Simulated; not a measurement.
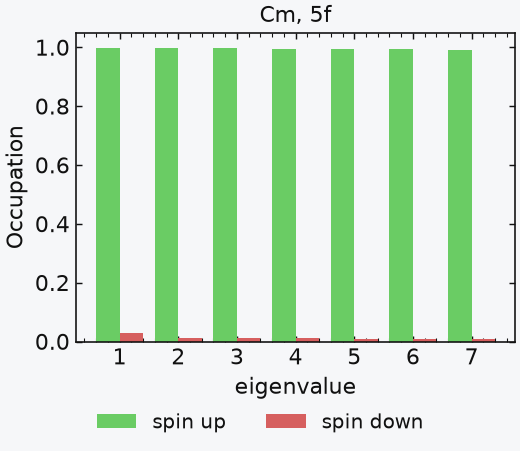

Eigenvalues of the local occupation matrix of the f shell (Löwdin-orthogonalised atomic projectors).

System: CmSi, space group Pm-3m, 2 atoms in the cell, CsCl type.

```xyz
2
Lattice="3.5973 0.0000 0.0000 0.0000 3.5973 0.0000 0.0000 0.0000 3.5973" Properties=species:S:1:pos:R:3 pbc="T T T"
Cm    0.0000    0.0000    0.0000
Si    1.7987    1.7987    1.7987
```

Level of theory: DFT PBE+U, scalar-relativistic, plane waves, PAW, Ueff = 4 eV on Cm f, spin-polarised, 6×6×6 k mesh, Gaussian smearing of 0.05 eV.

Question: How many states of the shell are filled, counting eigenvalues over 0.6?

Answer: Counting eigenvalues over 0.6 as filled, Cm has 7 filled f states (f⁷), 7 up and 0 down; the eigenvalues sum to 7.1.

The run may have settled in a state above the lowest, so this need not be the ground state. The structure was built from a prototype or by substitution, so it need not be a known phase. Spin-orbit coupling is left out, which matters for Cm.

Cost: the run behind this (2 atoms in its input, 2 SCF iterations) took 0.76 s of wall time on 4 threads of AMD EPYC 9R14 (Zen 4), with a peak memory of 0.43 GiB. The host was shared with other jobs. The program was a development build.
